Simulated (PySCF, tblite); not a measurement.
# FeNCl₄−: changes of charge, part 2 of 2

tblite 0.8.0 and PySCF 2.14.0. Atoms count from 0. The steps go on from the part before.

## (11) Geometry optimisation at BP86-D3(BJ)/ma-def2-SVP

This step treats FeNCl4 (-2) (doublet).

What the job is given:

```
{"job": {"xc": "BP86", "basis": "ma-def2-SVP", "d3": "d3bj", "grid": 1, "kind": "geom"}, "charge": -2, "multiplicity": 2}
Fe     0.003023     0.002332     0.165397
N      0.000247     0.015236     1.699086
Cl     2.398027     0.017747     0.272556
Cl    -0.004643     1.681942    -1.261166
Cl    -2.395139    -0.004140     0.268056
Cl     0.010693    -1.705990    -1.228925
```

Standard output:

```text
step   0  E = -3159.07607358  max force = 0.038079
step   1  E = -3159.08485459  max force = 0.012475
step   2  E = -3159.08537067  max force = 0.004832
step   3  E = -3159.08318296  max force = 0.016378
step   4  E = -3159.08494481  max force = 0.009891
step   5  E = -3159.08557916  max force = 0.001718
step   6  E = -3159.08555250  max force = 0.005491
step   7  E = -3159.08575101  max force = 0.006626
step   8  E = -3159.08599314  max force = 0.002522
step   9  E = -3159.08600987  max force = 0.001690
step  10  E = -3159.08598431  max force = 0.002558
step  11  E = -3159.08600574  max force = 0.000634
step  12  E = -3159.08598621  max force = 0.000581
step  13  E = -3159.08600269  max force = 0.000533
step  14  E = -3159.08599779  max force = 0.000168
step  15  E = -3159.08600027  max force = 0.000217
optimisation converged
```

Wall time 9.5 min (1 thread of Intel Xeon Platinum 8375C at 2.90GHz, shared host); peak memory 0.6 GiB.

The steps of the relaxation: (the energy doesn't fall at every step)

```csv
step,energy from step 0 (eV),largest force component (eV/Å)
0,0.0000,1.9581
1,-0.2389,0.6415
2,-0.2530,0.2485
3,-0.1935,0.8422
4,-0.2414,0.5086
5,-0.2587,0.0883
6,-0.2579,0.2824
7,-0.2633,0.3407
8,-0.2699,0.1297
9,-0.2704,0.0869
10,-0.2697,0.1315
11,-0.2703,0.0326
12,-0.2697,0.0299
13,-0.2702,0.0274
14,-0.2701,0.0086
15,-0.2701,0.0112
```

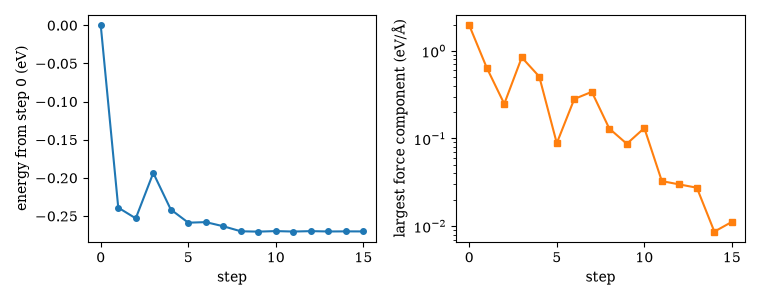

Energy and force, step by step.

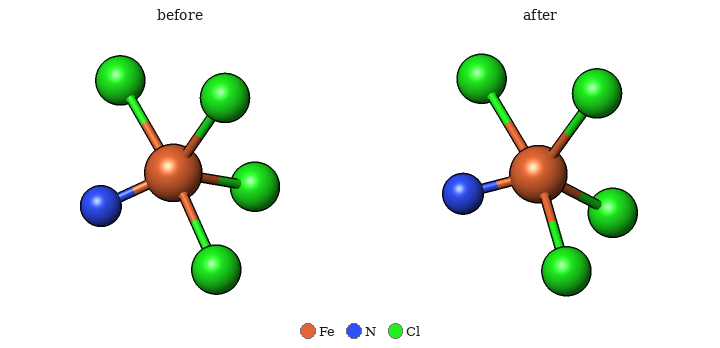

The geometry before (left) and after (right).

Close pairs (by a distance rule), those that changed most:

```csv
bond,before (Å),after (Å),change (Å)
Fe0–Cl4,2.400,2.609,+0.209
Fe0–Cl5,2.205,2.320,+0.115
Fe0–Cl3,2.204,2.311,+0.108
Fe0–Cl2,2.397,2.481,+0.083
Fe0–N1,1.534,1.501,-0.032
```

The final coordinates are the input of the step that follows.

```csv
at the end point,value
point group (found at 0.08 Å tolerance),Cs
"rotational constants (GHz, main isotopes)","1.273, 0.845, 0.727"
⟨S²⟩,0.808
```

## (12) Single point (FeNCl₄−): B3LYP-D3(BJ)/ma-def2-SVP

Geometry: BP86-D3(BJ)/ma-def2-SVP, that of another charge or spin state.

What the job is given:

```
{"job": {"kind": "sp", "xc": "B3LYP", "basis": "ma-def2-SVP", "d3": "d3bj", "grid": 2}, "charge": -1, "multiplicity": 1}
Fe     0.034042     0.014250     0.096965
N     -0.167017     0.198909     1.573211
Cl     2.466645     0.309206     0.482599
Cl    -0.033443     1.682759    -1.500995
Cl    -2.565854    -0.164947     0.226946
Cl     0.275825    -2.026925    -0.979345
```

Standard output:

```text
coarse grid: 37840 points
cycle   1  E = -3146.1577668858  dE =  1.124e+01  |g| = 5.278e+00  |ddm| = 8.178e+00
cycle   2  E = -3100.3229512860  dE =  4.583e+01  |g| = 1.030e+01  |ddm| = 4.867e+01
cycle   3  E = -3146.7367571476  dE = -4.641e+01  |g| = 6.184e+00  |ddm| = 4.196e+01
cycle   4  E = -3148.4506033672  dE = -1.714e+00  |g| = 5.631e+00  |ddm| = 8.326e+00
cycle   5  E = -3157.7498577956  dE = -9.299e+00  |g| = 1.958e+00  |ddm| = 4.955e+00
cycle   6  E = -3148.4749025465  dE =  9.275e+00  |g| = 5.558e+00  |ddm| = 4.475e+00
cycle   7  E = -3157.5096642256  dE = -9.035e+00  |g| = 2.818e+00  |ddm| = 3.817e+00
cycle   8  E = -3157.3536981113  dE =  1.560e-01  |g| = 3.034e+00  |ddm| = 9.096e-01
cycle   9  E = -3157.4051776535  dE = -5.148e-02  |g| = 2.932e+00  |ddm| = 5.914e-01
cycle  10  E = -3155.4967991854  dE =  1.908e+00  |g| = 3.837e+00  |ddm| = 3.726e+00
cycle  11  E = -3156.7047201716  dE = -1.208e+00  |g| = 3.516e+00  |ddm| = 4.456e+00
...
cycle  47  E = -3158.7294407083  dE = -1.399e-04  |g| = 5.640e-03  |ddm| = 3.002e-02
cycle  48  E = -3158.7294595682  dE = -1.886e-05  |g| = 2.996e-03  |ddm| = 1.689e-02
cycle  49  E = -3158.7294676060  dE = -8.038e-06  |g| = 1.137e-03  |ddm| = 1.021e-02
cycle  50  E = -3158.7294707267  dE = -3.121e-06  |g| = 7.872e-04  |ddm| = 7.624e-03
cycle  51  E = -3158.7294718171  dE = -1.090e-06  |g| = 3.883e-04  |ddm| = 3.651e-03
cycle  52  E = -3158.7294729034  dE = -1.086e-06  |g| = 3.665e-04  |ddm| = 5.842e-03
cycle  53  E = -3158.7294730498  dE = -1.464e-07  |g| = 4.693e-04  |ddm| = 1.510e-03
cycle  54  E = -3158.7294732721  dE = -2.223e-07  |g| = 2.617e-04  |ddm| = 3.142e-03
cycle  55  E = -3158.7294732985  dE = -2.632e-08  |g| = 1.063e-04  |ddm| = 8.623e-04
cycle  56  E = -3158.7294733046  dE = -6.160e-09  |g| = 4.379e-05  |ddm| = 3.930e-04
converged SCF energy = -3158.7294733046
```

Run time: 21 s. Hardware: 1 thread of Intel Xeon Platinum 8375C at 2.90GHz, shared host; peak memory 0.59 GiB.

## (13) Single point (FeNCl4 (-2) (doublet)): B3LYP-D3(BJ)/ma-def2-SVP

Geometry: BP86-D3(BJ)/ma-def2-SVP.

What the job is given:

```
{"job": {"kind": "sp", "xc": "B3LYP", "basis": "ma-def2-SVP", "d3": "d3bj", "grid": 2}, "charge": -2, "multiplicity": 2}
Fe     0.034042     0.014250     0.096965
N     -0.167017     0.198909     1.573211
Cl     2.466645     0.309206     0.482599
Cl    -0.033443     1.682759    -1.500995
Cl    -2.565854    -0.164947     0.226946
Cl     0.275825    -2.026925    -0.979345
```

Standard output:

```text
final grid: 71232 points
cycle   1  E = -3149.3343896196  dE =  9.284e+00  |g| = 3.682e+00  |ddm| = 2.130e+02
cycle   2  E = -3106.8578322037  dE =  4.248e+01  |g| = 7.575e+00  |ddm| = 2.051e+02
cycle   3  E = -3147.0304580307  dE = -4.017e+01  |g| = 4.428e+00  |ddm| = 2.624e+01
cycle   4  E = -3148.0653863557  dE = -1.035e+00  |g| = 4.022e+00  |ddm| = 6.193e+00
cycle   5  E = -3158.1809705216  dE = -1.012e+01  |g| = 1.188e+00  |ddm| = 3.354e+00
cycle   6  E = -3155.5074232181  dE =  2.674e+00  |g| = 3.036e+00  |ddm| = 2.102e+00
cycle   7  E = -3155.8155715176  dE = -3.081e-01  |g| = 2.980e+00  |ddm| = 6.985e-01
cycle   8  E = -3156.3127775064  dE = -4.972e-01  |g| = 2.766e+00  |ddm| = 5.102e-01
cycle   9  E = -3156.9712008821  dE = -6.584e-01  |g| = 2.415e+00  |ddm| = 4.752e-01
cycle  10  E = -3153.0131320489  dE =  3.958e+00  |g| = 3.263e+00  |ddm| = 5.810e+01
cycle  11  E = -3157.3998825380  dE = -4.387e+00  |g| = 2.087e+00  |ddm| = 5.811e+01
cycle  12  E = -3157.8742317136  dE = -4.743e-01  |g| = 1.720e+00  |ddm| = 4.343e-01
cycle  13  E = -3158.2186744891  dE = -3.444e-01  |g| = 1.297e+00  |ddm| = 4.481e-01
cycle  14  E = -3158.4421259916  dE = -2.235e-01  |g| = 1.004e+00  |ddm| = 6.048e-01
cycle  15  E = -3158.3641815796  dE =  7.794e-02  |g| = 1.117e+00  |ddm| = 4.791e-01
cycle  16  E = -3158.3789213544  dE = -1.474e-02  |g| = 1.104e+00  |ddm| = 1.755e-01
cycle  17  E = -3158.3881185837  dE = -9.197e-03  |g| = 1.090e+00  |ddm| = 2.387e-02
cycle  18  E = -3158.5056473017  dE = -1.175e-01  |g| = 8.820e-01  |ddm| = 3.149e-01
cycle  19  E = -3158.7226707455  dE = -2.170e-01  |g| = 2.662e-01  |ddm| = 9.026e-01
cycle  20  E = -3158.7539125526  dE = -3.124e-02  |g| = 2.376e-02  |ddm| = 4.187e-01
cycle  21  E = -3158.7547391556  dE = -8.266e-04  |g| = 1.056e-02  |ddm| = 6.041e-02
cycle  22  E = -3158.7552098060  dE = -4.707e-04  |g| = 8.676e-03  |ddm| = 3.777e-02
cycle  23  E = -3158.7557858151  dE = -5.760e-04  |g| = 7.661e-03  |ddm| = 5.797e-02
cycle  24  E = -3158.7561357149  dE = -3.499e-04  |g| = 4.703e-03  |ddm| = 4.886e-02
cycle  25  E = -3158.7563409010  dE = -2.052e-04  |g| = 4.280e-03  |ddm| = 5.208e-02
cycle  26  E = -3158.7563744895  dE = -3.359e-05  |g| = 2.410e-03  |ddm| = 1.530e-02
cycle  27  E = -3158.7563898918  dE = -1.540e-05  |g| = 1.090e-03  |ddm| = 1.020e-02
cycle  28  E = -3158.7563949025  dE = -5.011e-06  |g| = 1.162e-03  |ddm| = 7.624e-03
cycle  29  E = -3158.7563965891  dE = -1.687e-06  |g| = 6.053e-04  |ddm| = 3.249e-03
cycle  30  E = -3158.7563974249  dE = -8.358e-07  |g| = 2.049e-04  |ddm| = 2.686e-03
cycle  31  E = -3158.7563975667  dE = -1.418e-07  |g| = 1.978e-04  |ddm| = 1.216e-03
cycle  32  E = -3158.7563976148  dE = -4.806e-08  |g| = 8.447e-05  |ddm| = 4.857e-04
cycle  33  E = -3158.7563976365  dE = -2.167e-08  |g| = 7.467e-05  |ddm| = 2.767e-04
cycle  34  E = -3158.7563976746  dE = -3.814e-08  |g| = 6.466e-05  |ddm| = 5.446e-04
cycle  35  E = -3158.7563977150  dE = -4.039e-08  |g| = 4.102e-05  |ddm| = 7.355e-04
cycle  36  E = -3158.7563977387  dE = -2.369e-08  |g| = 2.356e-05  |ddm| = 7.524e-04
cycle  37  E = -3158.7563977449  dE = -6.240e-09  |g| = 1.290e-05  |ddm| = 4.051e-04
converged SCF energy = -3158.7563977449
```

Run time: 3.1 min. Hardware: 1 thread of Intel Xeon Platinum 8375C at 2.90GHz, shared host; peak memory 0.65 GiB.

## (14) Single point (FeNCl₄ (-2) (doublet)): B3LYP-D3(BJ)/ma-def2-SVP in acetonitrile

Geometry: BP86-D3(BJ)/ma-def2-SVP.

What the job is given:

```
{"job": {"kind": "sp", "xc": "B3LYP", "basis": "ma-def2-SVP", "d3": "d3bj", "grid": 2, "solvent": "acetonitrile"}, "charge": -2, "multiplicity": 2}
Fe     0.034042     0.014250     0.096965
N     -0.167017     0.198909     1.573211
Cl     2.466645     0.309206     0.482599
Cl    -0.033443     1.682759    -1.500995
Cl    -2.565854    -0.164947     0.226946
Cl     0.275825    -2.026925    -0.979345
```

Standard output:

```text
final grid: 71232 points
cycle   1  E = -3159.0313533542  dE =  3.828e-03  |g| = 1.346e-01  |ddm| = 4.313e-01
cycle   2  E = -3158.8182357429  dE =  2.131e-01  |g| = 8.176e-01  |ddm| = 6.005e-01
cycle   3  E = -3159.0372275594  dE = -2.190e-01  |g| = 2.270e-02  |ddm| = 4.775e-01
cycle   4  E = -3159.0374414205  dE = -2.139e-04  |g| = 9.474e-03  |ddm| = 3.857e-02
cycle   5  E = -3159.0374819137  dE = -4.049e-05  |g| = 4.186e-03  |ddm| = 1.939e-02
cycle   6  E = -3159.0374915739  dE = -9.660e-06  |g| = 6.089e-04  |ddm| = 7.380e-03
cycle   7  E = -3159.0374920653  dE = -4.914e-07  |g| = 3.704e-04  |ddm| = 1.226e-03
cycle   8  E = -3159.0374925914  dE = -5.260e-07  |g| = 3.148e-04  |ddm| = 1.505e-03
cycle   9  E = -3159.0374930732  dE = -4.819e-07  |g| = 1.126e-04  |ddm| = 2.266e-03
cycle  10  E = -3159.0374931693  dE = -9.603e-08  |g| = 7.920e-05  |ddm| = 1.140e-03
cycle  11  E = -3159.0374931810  dE = -1.175e-08  |g| = 3.212e-05  |ddm| = 2.616e-04
cycle  12  E = -3159.0374931868  dE = -5.803e-09  |g| = 2.681e-05  |ddm| = 2.484e-04
converged SCF energy = -3159.0374931868
```

Wall time 11 s (1 thread of Intel Xeon Platinum 8375C at 2.90GHz, shared host); peak memory 0.61 GiB.

## (15) Changes of charge: B3LYP-D3(BJ)/ma-def2-SVP

This step combines the energies above: geometries from BP86-D3(BJ)/ma-def2-SVP, zero-point and thermal terms from GFN2-xTB.

What the job is given:

```
{"job": {"kind": "rx", "dirs": [-1], "deep": 3, "geom": {"xc": "BP86", "basis": "ma-def2-SVP", "d3": "d3bj", "grid": 1}, "level": {"xc": "B3LYP", "basis": "ma-def2-SVP", "d3": "d3bj", "solvents": ["acetonitrile"]}}, "charge": -1, "multiplicity": 1}
Fe     0.001110     0.000432     0.103479
N      0.005419    -0.002065     1.591958
Cl     2.195390     0.004326    -0.429686
Cl    -0.003237     2.188250    -0.440976
Cl    -2.195847    -0.002169    -0.418642
Cl     0.003128    -2.185628    -0.447979
```

Output (the driver's rows laid out field by field):

```text
ionisation and electron attachment, B3LYP-D3(BJ)/ma-def2-SVP // BP86-D3(BJ)/ma-def2-SVP

row 1
  change                  reduction
  charge                  -2
  multiplicity            2
  vertical_ev             -1.0778
  vertical_s2             1.051
  formula                 Cl4FeN
  kept                    yes
  pieces                  1
  point_group             Cs
  adiabatic_electronic_ev -0.1182
  adiabatic_ev            -0.0608
  free_energy_ev          0.0561
  s2                      1.213
  bonds_moved             0 4 2.258 2.609; 0 2 2.258 2.481; 0 5 2.255 2.32; 0 3 2.255 2.311
  spin_on                 0 Fe 1.855; 1 N -0.881
  charge_moved            4 Cl -0.251; 2 Cl -0.24; 5 Cl -0.226; 3 Cl -0.223
  vertical_back_ev        0.7327
  relaxation_parent_ev    0.8509
  relaxation_ion_ev       0.9596
  reorganisation_ev       1.8105
  solution                solvent acetonitrile, absolute_potential_v 5.6611, solvation_parent_kj -197.22, solvation_ion_kj -738.02
```

Wall time 19 min (1 thread of Intel Xeon Platinum 8375C at 2.90GHz, shared host); peak memory 0.61 GiB.

Energy taken up on oxidation, or given off on reduction (eV; adiabatic with zero-point energy):

```csv
change,product,vertical,adiabatic,free energy,reorganisation,⟨S²⟩
reduction (multiplicity 2),Cl4FeN,-1.08,-0.06,0.06,1.81,1.21
```

On reduction to multiplicity 2 charge changes most on Cl4 (-0.25 e), Cl2 (-0.24 e), Cl5 (-0.23 e); the spin sits on Fe0 (1.85), N1 (-0.88); the bond Fe0–Cl4 goes from 2.258 to 2.609 Å; the absolute potential is 5.66 V in acetonitrile.

## (16) Outcome

This closing draws on all 2 parts.

| quantity | value |
| --- | --- |
| strongest single infrared mode (GFN2-xTB) | 380 cm⁻¹, 28 km/mol |
| zero-point energy (GFN2-xTB) | 5.5 kcal/mol |
| point group | C4v |
| rotational constants (main isotopes) | 1.29, 1.28, 0.75 GHz |
| energy given off on adding an electron (B3LYP-D3(BJ)/ma-def2-SVP) | vertical -1.08 eV, adiabatic -0.06 eV (unbound: the value hangs on the basis) |

**Reading.** No mode is imaginary among the 12: a minimum at this level. GFN2-xTB is a fitted tight-binding method: band positions and strengths are rough. Its intensities can rank the bands wrongly. Relaxing lowered the energy by 0.490 eV in 4 steps; the close pair that moved most is Fe0–Cl2, from 2.129 to 2.258 Å (BP86/ma-def2-SVP). In steps 6, 13, 14 the state is spin-contaminated. At B3LYP-D3(BJ)/ma-def2-SVP, relaxation with the zero-point term after reduction moves the energy given off from -1.08 eV (vertical) to -0.06 eV (adiabatic, with zero-point energy).
